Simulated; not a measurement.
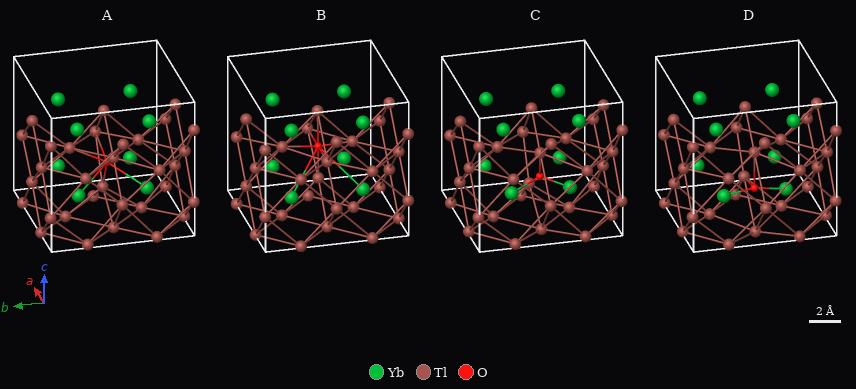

4 geometries from one relaxation of a defect cell of composition Yb$_{8}$Tl$_{24}$O, in shuffled order. Style: ball-and-stick. Shown: the cell of the calculation (origin shifted), from a free direction.

Atoms near the defect were shaken at random by about 0.05 Å in each direction, so part of the fall in energy undoes that.

All numbers below come from DFT PBE, scalar-relativistic, plane waves, PAW. Set-up: plane-wave cutoff 420 eV; k-point mesh 2 × 2 × 2; occupations gaussian; smearing width 0.05 eV; mesh shifted by (0.5, 0.5, 0.5); no spin polarisation; atoms relaxed in a fixed cell; force threshold 0.03 eV/Å; at most 40 steps.

Question: Order the frames from highest to lowest energy.

Answer: B, A, C, D. They are steps 0, 7, 13, 21, at +3.072 eV per cell of the calculation, +2.420 eV per cell of the calculation, +0.617 eV per cell of the calculation relative to the last. The atom that moves furthest is the O atom (2.96 Å along [−1 0 −1]). By element the largest moves are O 2.96 Å, Tl 0.62 Å, Yb 0.34 Å. The cell doesn't change. Some distances before and after: O–Tl 2.543 → 5.329 Å, O–Tl 2.481 → 5.090 Å, O–Yb 4.108 → 2.114 Å, O–Tl 2.313 → 3.940 Å. Among the angles between lasting bonds that change: Tl–Tl–Tl 180.0° → 166.3°, Tl–Tl–Tl 90.1° → 102.0°, Tl–Tl–Tl 90.6° → 101.5°. After 20 accepted moves (21 points after the start) the energy has fallen by 3.072 eV per cell of the calculation. Largest force component: 0.85 eV/Å at the start, 0.023 eV/Å at the end. 1 step only repeated the SCF at the same geometry. The run took 16 min on 8 threads of Arm Neoverse V2, with other jobs on the host, peak memory 5 GiB.

Limits of the set-up: 4f states are treated without a Hubbard U.
